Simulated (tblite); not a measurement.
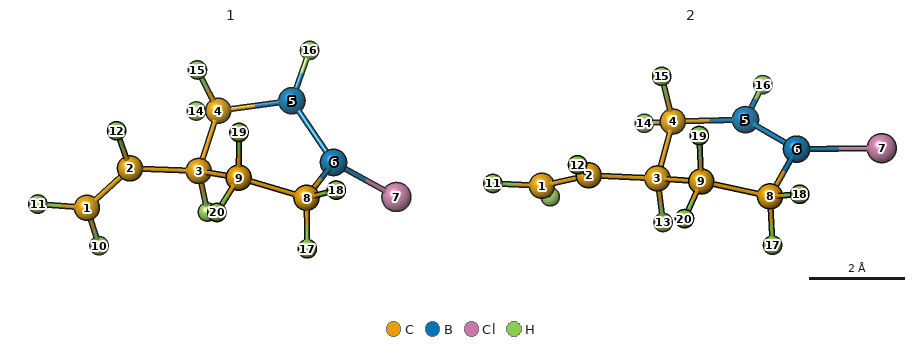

Two geometries of C$_{6}$H$_{11}$B$_{2}$Cl, drawn at one scale. One is the start of a relaxation, the other its converged end. A ball-and-stick model, seen from a free direction.

Method: GFN2-xTB geometry optimisation, gas phase (tblite). 

### Which one is relaxed?

Structure 1 is the relaxed one. The largest move after the best rigid fit is that of Cl7, 1.32 Å. By element the largest moves are Cl 1.32 Å, H 1.18 Å, B 0.55 Å, C 0.51 Å. Among the contacts that change: B6–Cl7 1.849 → 1.719 Å, C4–H15 1.122 → 1.095 Å, C9–H19 1.119 → 1.092 Å, C2–C3 1.521 → 1.498 Å. Among the angles between lasting bonds that change: B6–B5–H16 120.0° → 129.0°, B5–B6–Cl7 119.7° → 127.2°, C3–C2–H12 119.0° → 115.1°. Groups turn about B5–B6 by about 45°, C2–C3 by about 45°, B6–C8 by about 35°. After 126 geometry steps the energy has fallen by 49.1 kJ/mol.

Cost: the GFN2-xTB geometry optimisation behind this (20 atoms in its input) took 1.7 s (wall time) on one thread of Arm Neoverse N1, with a peak memory of 0.18 GiB. The host was shared, so the time is rough.
